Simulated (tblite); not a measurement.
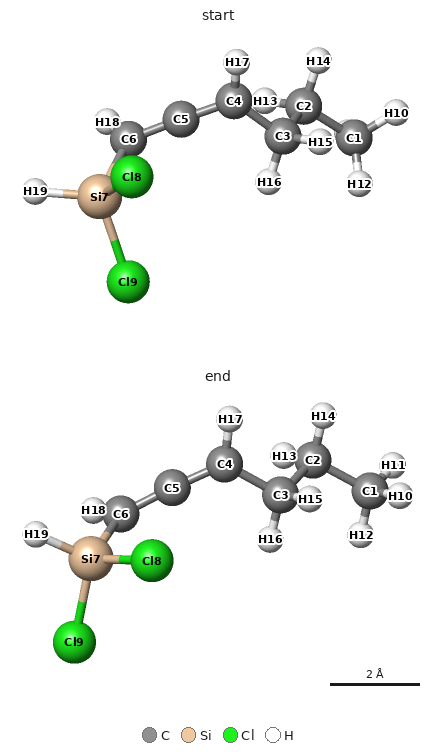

The structure of C6H10Cl2Si before (top) and after (bottom) a relaxation, at one scale.

Style: ball-and-stick. Shown at a tilt.

All numbers below come from GFN2-xTB geometry optimisation, gas phase in tblite 0.8.0. 

Q: Summarise the run.

A: Over 149 geometry steps the energy falls by 14.6 kcal/mol. The atom that moves furthest after the best rigid fit is H11 (1.29 Å). By element the largest moves are H 1.29 Å, Cl 1.24 Å, Si 0.47 Å, C 0.45 Å. Among the contacts that change: Si7–Cl8 2.102 → 2.018 Å, Si7–Cl9 2.079 → 2.025 Å, C1–H10 1.137 → 1.088 Å, C3–C4 1.460 → 1.503 Å. Bond angles that change, for instance: C3–C4–H17 127.6° → 116.0°, Si7–C6–H18 127.0° → 117.3°, C5–C6–Si7 114.8° → 123.7°. Among other motions, groups turn about C1–C2 by about 40°, C6–Si7 by about 35°, C3–C4 by about 25°.

The GFN2-xTB geometry optimisation behind this (19 atoms in its input) took 1.7 s on one thread of Arm Neoverse V1, with a peak memory of 0.18 GiB. The host was shared with other jobs, which can slow a run.
